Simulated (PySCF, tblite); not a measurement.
# CH₄NOP, a cluster of ions as drawn: infrared bands, NMR shifts, interaction energy, core binding energies and electronic excitations, part 2 of 4

tblite 0.8.0 and PySCF 2.14.0. Atoms count from 0, parts from 1.

## (6) Counterpoise and decomposition: PBE0-D3(BJ)/def2-TZVPD

The job: settings as JSON, then the geometry in Å.

```
{"job": {"kind": "inter", "xc": "PBE0", "basis": "def2-TZVPD", "disp": "d3bj", "pairs": false}, "charge": 0, "multiplicity": 1, "parts": [{"atoms": "0-4", "charge": 1, "multiplicity": 1}, {"atoms": "5-7", "charge": -1, "multiplicity": 1}]}
P     -0.008944     0.230209     0.431472
H     -0.878481    -0.606768     1.157882
H     -0.540533     1.253246    -0.376871
H      0.091489    -0.708538    -0.684773
H      1.375162     0.192685     0.688692
N     -0.140948     1.447291     1.876727
C     -0.202965     2.201594     2.800348
O     -0.265952     2.947996     3.711679
```

Level: PBE0-D3(BJ)/def2-TZVPD interaction energy, counterpoise and uncorrected, gas phase.

Log:

```text
part 1, own basis, geometry of the cluster
coarse grid: 4104 points
cycle   1  E = -343.2841826388  dE =  1.575e-01  |g| = 2.122e-01  |ddm| = 1.318e+00
cycle   2  E = -343.2933072415  dE = -9.125e-03  |g| = 1.585e-01  |ddm| = 3.325e-01
cycle   3  E = -343.2989595276  dE = -5.652e-03  |g| = 1.434e-02  |ddm| = 1.637e-01
cycle   4  E = -343.2990059252  dE = -4.640e-05  |g| = 3.351e-03  |ddm| = 1.370e-02
cycle   5  E = -343.2990091321  dE = -3.207e-06  |g| = 8.106e-04  |ddm| = 3.008e-03
final grid: 33416 points
cycle   6  E = -343.2991131819  dE = -6.931e-06  |g| = 3.330e-03  |ddm| = 1.493e-02
cycle   7  E = -343.2991138587  dE = -6.767e-07  |g| = 2.655e-03  |ddm| = 4.864e-03
cycle   8  E = -343.2991152519  dE = -1.393e-06  |g| = 9.718e-05  |ddm| = 2.375e-03
cycle   9  E = -343.2991152550  dE = -3.069e-09  |g| = 3.188e-05  |ddm| = 9.744e-05
cycle  10  E = -343.2991152553  dE = -3.321e-10  |g| = 2.351e-06  |ddm| = 2.894e-05
converged SCF energy = -343.2991152553

part 2, own basis, geometry of the cluster
coarse grid: 3240 points
cycle   1  E = -167.8972975714  dE =  4.347e-01  |g| = 7.513e-01  |ddm| = 1.667e+00
cycle   2  E = -167.7683822940  dE =  1.289e-01  |g| = 1.147e+00  |ddm| = 2.773e+00
cycle   3  E = -168.0105296290  dE = -2.421e-01  |g| = 6.544e-02  |ddm| = 1.503e+00
cycle   4  E = -168.0113991756  dE = -8.695e-04  |g| = 2.329e-02  |ddm| = 9.743e-02
cycle   5  E = -168.0115182488  dE = -1.191e-04  |g| = 1.796e-03  |ddm| = 3.162e-02
cycle   6  E = -168.0115187510  dE = -5.022e-07  |g| = 7.188e-04  |ddm| = 2.399e-03
final grid: 33408 points
cycle   7  E = -168.0085344320  dE =  1.294e-06  |g| = 1.008e-02  |ddm| = 4.406e-02
cycle   8  E = -168.0084542554  dE =  8.018e-05  |g| = 2.255e-02  |ddm| = 2.540e-02
cycle   9  E = -168.0085517678  dE = -9.751e-05  |g| = 1.998e-03  |ddm| = 1.906e-02
cycle  10  E = -168.0085526060  dE = -8.382e-07  |g| = 2.867e-04  |ddm| = 1.594e-03
cycle  11  E = -168.0085526193  dE = -1.335e-08  |g| = 7.233e-05  |ddm| = 2.473e-04
cycle  12  E = -168.0085526205  dE = -1.173e-09  |g| = 9.554e-06  |ddm| = 1.419e-04
cycle  13  E = -168.0085526205  dE = -2.183e-11  |g| = 5.273e-07  |ddm| = 8.203e-06
converged SCF energy = -168.0085526205

part 1, own basis, relaxed alone
coarse grid: 4104 points
cycle   1  E = -343.3099708287  dE =  1.456e-01  |g| = 2.041e-01  |ddm| = 1.329e+00
cycle   2  E = -343.3197550767  dE = -9.784e-03  |g| = 1.404e-01  |ddm| = 3.113e-01
cycle   3  E = -343.3236711444  dE = -3.916e-03  |g| = 1.051e-02  |ddm| = 1.475e-01
cycle   4  E = -343.3236843338  dE = -1.319e-05  |g| = 1.476e-03  |ddm| = 9.406e-03
cycle   5  E = -343.3236849663  dE = -6.325e-07  |g| = 2.661e-04  |ddm| = 1.908e-03
final grid: 33416 points
cycle   6  E = -343.3236128605  dE = -6.544e-06  |g| = 2.939e-03  |ddm| = 1.322e-02
cycle   7  E = -343.3236134913  dE = -6.308e-07  |g| = 2.069e-03  |ddm| = 3.781e-03
cycle   8  E = -343.3236141639  dE = -6.726e-07  |g| = 2.585e-05  |ddm| = 1.821e-03
cycle   9  E = -343.3236141641  dE = -2.252e-10  |g| = 1.290e-05  |ddm| = 4.471e-05
converged SCF energy = -343.3236141641

part 2, own basis, relaxed alone
coarse grid: 3240 points
cycle   1  E = -167.8989239828  dE =  3.578e-01  |g| = 7.570e-01  |ddm| = 1.654e+00
cycle   2  E = -167.7433828256  dE =  1.555e-01  |g| = 1.213e+00  |ddm| = 2.523e+00
cycle   3  E = -168.0124524676  dE = -2.691e-01  |g| = 9.134e-02  |ddm| = 1.252e+00
cycle   4  E = -168.0135004828  dE = -1.048e-03  |g| = 6.352e-02  |ddm| = 1.885e-01
cycle   5  E = -168.0141454413  dE = -6.450e-04  |g| = 2.843e-02  |ddm| = 7.869e-02
cycle   6  E = -168.0143187130  dE = -1.733e-04  |g| = 1.668e-03  |ddm| = 1.650e-02
cycle   7  E = -168.0143192673  dE = -5.543e-07  |g| = 1.988e-04  |ddm| = 1.552e-03
final grid: 33408 points
cycle   8  E = -168.0110502424  dE = -2.821e-06  |g| = 8.283e-03  |ddm| = 2.944e-02
cycle   9  E = -168.0110004868  dE =  4.976e-05  |g| = 1.800e-02  |ddm| = 1.830e-02
cycle  10  E = -168.0110613879  dE = -6.090e-05  |g| = 1.977e-03  |ddm| = 1.413e-02
cycle  11  E = -168.0110622163  dE = -8.284e-07  |g| = 3.223e-04  |ddm| = 1.591e-03
cycle  12  E = -168.0110622330  dE = -1.667e-08  |g| = 8.051e-05  |ddm| = 2.888e-04
cycle  13  E = -168.0110622345  dE = -1.489e-09  |g| = 7.264e-06  |ddm| = 1.581e-04
cycle  14  E = -168.0110622345  dE = -1.381e-11  |g| = 8.712e-07  |ddm| = 7.611e-06
converged SCF energy = -168.0110622345

cluster
final grid: 66824 points
cycle   1  E = -511.5154283896  dE = -1.595e-01  |g| = 3.417e-01  |ddm| = 2.455e+00
cycle   2  E = -511.4732714522  dE =  4.216e-02  |g| = 5.978e-01  |ddm| = 7.289e-01
cycle   3  E = -511.5459411568  dE = -7.267e-02  |g| = 1.602e-01  |ddm| = 3.511e-01
cycle   4  E = -511.5512123330  dE = -5.271e-03  |g| = 3.247e-02  |ddm| = 1.203e-01
cycle   5  E = -511.5514113114  dE = -1.990e-04  |g| = 1.268e-02  |ddm| = 2.643e-02
cycle   6  E = -511.5514384485  dE = -2.714e-05  |g| = 3.916e-03  |ddm| = 8.305e-03
cycle   7  E = -511.5514413043  dE = -2.856e-06  |g| = 7.846e-04  |ddm| = 3.245e-03
cycle   8  E = -511.5514414438  dE = -1.395e-07  |g| = 1.300e-04  |ddm| = 6.979e-04
cycle   9  E = -511.5514414483  dE = -4.453e-09  |g| = 1.870e-05  |ddm| = 1.917e-04
cycle  10  E = -511.5514414484  dE = -9.118e-11  |g| = 1.720e-06  |ddm| = 3.406e-05
converged SCF energy = -511.5514414484

part 1 in the basis of the cluster
final grid: 66824 points
cycle   1  E = -343.2993340065  dE = -2.235e-04  |g| = 1.043e-03  |ddm| = 4.865e-01
cycle   2  E = -343.2993343338  dE = -3.273e-07  |g| = 1.702e-04  |ddm| = 1.693e-02
cycle   3  E = -343.2993343388  dE = -5.030e-09  |g| = 1.057e-04  |ddm| = 1.012e-03
cycle   4  E = -343.2993343426  dE = -3.804e-09  |g| = 1.502e-05  |ddm| = 1.223e-04
cycle   5  E = -343.2993343427  dE = -4.866e-11  |g| = 2.588e-06  |ddm| = 1.806e-05
converged SCF energy = -343.2993343427

part 2 in the basis of the cluster
final grid: 66824 points
cycle   1  E = -168.0091734198  dE = -6.217e-04  |g| = 3.380e-03  |ddm| = 6.573e-01
cycle   2  E = -168.0091805432  dE = -7.123e-06  |g| = 2.665e-03  |ddm| = 3.145e-02
cycle   3  E = -168.0091816121  dE = -1.069e-06  |g| = 1.672e-03  |ddm| = 3.523e-03
cycle   4  E = -168.0091820982  dE = -4.861e-07  |g| = 8.029e-04  |ddm| = 2.065e-03
cycle   5  E = -168.0091822312  dE = -1.330e-07  |g| = 1.309e-04  |ddm| = 8.233e-04
cycle   6  E = -168.0091822343  dE = -3.037e-09  |g| = 1.562e-05  |ddm| = 7.992e-05
cycle   7  E = -168.0091822343  dE = -5.400e-11  |g| = 2.688e-06  |ddm| = 3.413e-05
converged SCF energy = -168.0091822343

Interaction energy (kcal/mol)
  counterpoise     -153.829
  uncorrected      -154.365
  dispersion part    -1.391
  deformation        16.946
  binding          -136.883

Decomposition of the uncorrected value (kcal/mol)
  electrostatic    -216.338
  Pauli             186.034
  orbital          -122.670
  dispersion         -1.391

Charge of each part in the cluster: 0.655 -0.655
```

Run time: 18 s. Hardware: 1 thread of Arm Neoverse V1, shared host; peak memory 0.58 GiB.

Contacts at this geometry (a selection, picked against the atoms' radii; other short pairs can be missing):

| atoms | distance (Å) | kind (by distance and angle) | angle (°) |
| --- | --- | --- | --- |
| P0···N5 | 1.89 | bonding distance | – |

The decomposition goes in steps from the parts' own densities: electrostatics between them unchanged, then the rise on making their orbitals orthogonal (called Pauli here; it holds the exchange-correlation between the parts too, so it can be small or negative at long range), then orbital relaxation, then the dispersion term. Charges of the parts share the cluster's density out in proportion to the parts' own densities.

The SCF energies in the log hold no dispersion term; the tabulated energies do.

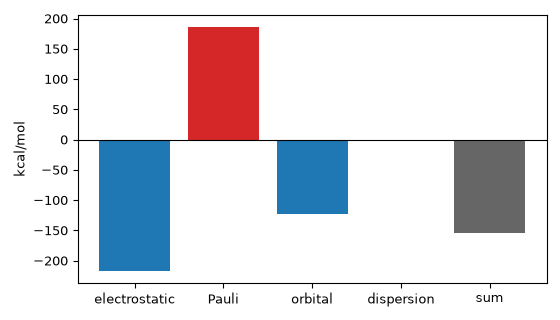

The terms of the uncorrected interaction energy.

The parts:

| part | SMILES | deformation (kcal/mol) | HOMO alone (eV) | charge in the cluster (e) |
| --- | --- | --- | --- | --- |
| 1 | [PH4+] | 15.37 | -19.12 | 0.655 |
| 2 | [N-]=C=O | 1.57 | -0.99 | -0.655 |

At this geometry P0 and N5 of different parts are bonded (1.89 Å), so this energy is that of a chemical bond rather than of a weak contact.

## (7) Core-electron binding energies: SCAN, X2C

The job: settings as JSON, then the geometry in Å.

```
{"job": {"kind": "xps", "holes": 3}, "charge": 0, "multiplicity": 1, "parts": [{"atoms": "0-4", "charge": 1, "multiplicity": 1}, {"atoms": "5-7", "charge": -1, "multiplicity": 1}]}
P     -0.008944     0.230209     0.431472
H     -0.878481    -0.606768     1.157882
H     -0.540533     1.253246    -0.376871
H      0.091489    -0.708538    -0.684773
H      1.375162     0.192685     0.688692
N     -0.140948     1.447291     1.876727
C     -0.202965     2.201594     2.800348
O     -0.265952     2.947996     3.711679
```

With the program's defaults for keys left out, this is: delta-SCF UKS SCAN, pcX-2 on the ionised atom, pcseg-1 elsewhere, spin-free X2C.

Log:

```text
ground state, core basis on atom 0 (P), 122 functions
  cycle   1  E = -512.55896546  |g| = 6.76e-01
  cycle   2  E = -512.25711268  |g| = 1.41e+00
  cycle   3  E = -512.61520583  |g| = 3.81e-01
  cycle   4  E = -512.64558243  |g| = 1.12e-01
  cycle   5  E = -512.64817357  |g| = 3.06e-02
  cycle   6  E = -512.64842354  |g| = 5.20e-03
  cycle   7  E = -512.64842968  |g| = 1.73e-03
  cycle   8  E = -512.64843030  |g| = 3.11e-04
  E(ground) = -512.64938515 Eh
hole in P 2p of atom 0
  cycle   1  E = -507.13286498  |g| = 1.38e+00
  cycle   2  E = -501.79776532  |g| = 2.87e+00
  cycle   3  E = -506.75177920  |g| = 1.23e+00
  cycle   4  E = -507.38442398  |g| = 5.28e-01
  cycle   5  E = -507.40621743  |g| = 4.64e-01
  cycle   6  E = -507.50525109  |g| = 4.06e-02
  cycle   7  E = -507.50617992  |g| = 1.30e-02
  cycle   8  E = -507.50625950  |g| = 5.12e-03
  cycle   9  E = -507.50626807  |g| = 3.00e-03
  cycle  10  E = -507.50627266  |g| = 4.73e-04
  E(ion) = -507.51908639 Eh   <S^2> = 0.7535   hole on atom = 1.002   binding energy = 139.603 eV
  2p3/2 = 139.316 eV   2p1/2 = 140.205 eV
ground state, core basis on atom 5 (N), 111 functions
  cycle   1  E = -512.53925076  |g| = 8.17e-02
  cycle   2  E = -512.53899384  |g| = 5.00e-02
  cycle   3  E = -512.53876759  |g| = 6.40e-02
  cycle   4  E = -512.53960501  |g| = 1.95e-02
  cycle   5  E = -512.53969313  |g| = 1.22e-03
  cycle   6  E = -512.53969252  |g| = 1.63e-04
  E(ground) = -512.57196914 Eh
hole in N 1s of atom 5
  cycle   1  E = -496.98000473  |g| = 1.87e+00
  cycle   2  E = -495.46481545  |g| = 2.54e+00
  cycle   3  E = -497.22025610  |g| = 1.06e+00
  cycle   4  E = -497.59052269  |g| = 5.18e-01
  cycle   5  E = -497.68090010  |g| = 1.66e-01
  cycle   6  E = -497.69074458  |g| = 3.80e-02
  cycle   7  E = -497.69140360  |g| = 7.65e-03
  cycle   8  E = -497.69143723  |g| = 1.93e-03
  cycle   9  E = -497.69144166  |g| = 9.49e-04
  cycle  10  E = -497.69144228  |g| = 1.66e-04
  E(ion) = -497.72226351 Eh   <S^2> = 0.7728   hole on atom = 1.000   binding energy = 404.081 eV
ground state, core basis on atom 6 (C), 111 functions
  cycle   1  E = -512.52998546  |g| = 5.99e-02
  cycle   2  E = -512.52992463  |g| = 2.85e-02
  cycle   3  E = -512.52985307  |g| = 3.53e-02
  cycle   4  E = -512.53005235  |g| = 1.39e-02
  cycle   5  E = -512.53009619  |g| = 2.35e-03
  cycle   6  E = -512.53009683  |g| = 2.35e-04
  E(ground) = -512.56501381 Eh
hole in C 1s of atom 6
  cycle   1  E = -501.19901291  |g| = 1.50e+00
  cycle   2  E = -498.64192351  |g| = 2.35e+00
  cycle   3  E = -501.39624293  |g| = 7.64e-01
  cycle   4  E = -501.17426916  |g| = 1.11e+00
  cycle   5  E = -501.71600062  |g| = 2.40e-01
  cycle   6  E = -501.73894751  |g| = 7.97e-02
  cycle   7  E = -501.74125307  |g| = 2.74e-02
  cycle   8  E = -501.74155415  |g| = 7.89e-03
  cycle   9  E = -501.74161164  |g| = 3.34e-03
  cycle  10  E = -501.74163996  |g| = 3.07e-03
  cycle  11  E = -501.74166172  |g| = 7.56e-04
  cycle  12  E = -501.74166310  |g| = 3.26e-04
  E(ion) = -501.77443872 Eh   <S^2> = 0.7884   hole on atom = 1.000   binding energy = 293.627 eV

== part 1 alone, relaxed ==
ground state, core basis on atom 0 (P), 80 functions
  cycle   1  E = -344.30709213  |g| = 1.62e-01
  cycle   2  E = -344.31090794  |g| = 1.27e-01
  cycle   3  E = -344.31420549  |g| = 1.77e-02
  cycle   4  E = -344.31424432  |g| = 2.07e-03
  cycle   5  E = -344.31424443  |g| = 4.51e-04
  E(ground) = -344.30389249 Eh
hole in P 2p of atom 0
  cycle   1  E = -338.56346726  |g| = 1.37e+00
  cycle   2  E = -338.66365228  |g| = 9.71e-01
  cycle   3  E = -338.90901612  |g| = 1.04e-01
  cycle   4  E = -338.91332937  |g| = 2.94e-02
  cycle   5  E = -338.91375835  |g| = 6.36e-03
  cycle   6  E = -338.91378760  |g| = 1.26e-03
  cycle   7  E = -338.91378995  |g| = 4.56e-04
  E(ion) = -338.91436722 Eh   <S^2> = 0.7540   hole on atom = 1.002   binding energy = 146.656 eV
  2p3/2 = 146.363 eV   2p1/2 = 147.250 eV

== part 2 alone, relaxed ==
ground state, core basis on atom 0 (N), 73 functions
  cycle   1  E = -168.03587362  |g| = 7.43e-01
  cycle   2  E = -167.86647359  |g| = 1.22e+00
  cycle   3  E = -168.14603675  |g| = 1.36e-01
  cycle   4  E = -168.15013651  |g| = 3.17e-02
  cycle   5  E = -168.14991676  |g| = 4.30e-02
  cycle   6  E = -168.15031141  |g| = 7.33e-03
  cycle   7  E = -168.15032334  |g| = 4.96e-04
  E(ground) = -168.15659481 Eh
hole in N 1s of atom 0
  cycle   1  E = -152.85247856  |g| = 1.85e+00
  cycle   2  E = -151.34843310  |g| = 2.52e+00
  cycle   3  E = -153.06388644  |g| = 1.08e+00
  cycle   4  E = -153.47938819  |g| = 4.27e-01
  cycle   5  E = -153.53937849  |g| = 1.59e-01
  cycle   6  E = -153.54801375  |g| = 4.29e-02
  cycle   7  E = -153.54881322  |g| = 9.31e-03
  cycle   8  E = -153.54887293  |g| = 2.36e-03
  cycle   9  E = -153.54888216  |g| = 7.88e-04
  cycle  10  E = -153.54888181  |g| = 1.66e-04
  E(ion) = -153.55578789 Eh   <S^2> = 0.7840   hole on atom = 1.000   binding energy = 397.308 eV
ground state, core basis on atom 1 (C), 73 functions
  cycle   1  E = -168.13993336  |g| = 6.49e-02
  cycle   2  E = -168.13930036  |g| = 6.26e-02
  cycle   3  E = -168.13937245  |g| = 6.01e-02
  cycle   4  E = -168.14015779  |g| = 1.62e-02
  cycle   5  E = -168.14020367  |g| = 4.26e-03
  cycle   6  E = -168.14020729  |g| = 2.25e-04
  E(ground) = -168.14952447 Eh
hole in C 1s of atom 1
  cycle   1  E = -157.08297881  |g| = 1.50e+00
  cycle   2  E = -156.03568555  |g| = 2.09e+00
  cycle   3  E = -157.10464280  |g| = 1.06e+00
  cycle   4  E = -157.35686068  |g| = 7.46e-01
  cycle   5  E = -157.59790097  |g| = 1.81e-01
  cycle   6  E = -157.61025764  |g| = 3.35e-02
  cycle   7  E = -157.61078610  |g| = 6.17e-03
  cycle   8  E = -157.61085796  |g| = 3.62e-03
  cycle   9  E = -157.61090089  |g| = 2.86e-03
  cycle  10  E = -157.61092153  |g| = 7.86e-04
  cycle  11  E = -157.61092231  |g| = 1.71e-04
  E(ion) = -157.61858117 Eh   <S^2> = 0.7976   hole on atom = 1.000   binding energy = 286.562 eV
```

Wall time 13 s (1 thread of Arm Neoverse V1, shared host); peak memory 0.37 GiB.

The holes in one table. −ε is the ground-state orbital energy:

| hole | stands for | environment | ΔSCF (eV; 2p as the shell's mean) | −ε (eV) | ⟨S²⟩ |
| --- | --- | --- | --- | --- | --- |
| P2p on P0 | P0 | phosphorus bonded to N, 4 H | 139.61 | 128.2 | 0.754 |
| N1s on N5 | N5 | nitrogen bonded to C, P | 404.08 | 385.2 | 0.773 |
| C1s on C6 | C6 | carbon bonded to N, O | 293.63 | 276.0 | 0.788 |

With the spin-orbit splitting: P0 2p3/2 139.32, 2p1/2 140.20 eV. The table gives each 2p level as the mean over the whole 2p shell (two parts 2p3/2, one part 2p1/2), which differs a little from the single hole in the log.

Against the parts alone, each relaxed by itself:

| hole | alone (eV) | in the cluster | change (eV) |
| --- | --- | --- | --- |
| P2p on P0 | 146.66 | 139.61 | -7.05 |
| N1s on N5 | 397.31 | 404.08 | +6.77 |
| C1s on C6 | 286.56 | 293.63 | +7.06 |

(Part 2 of 4 ends here.)
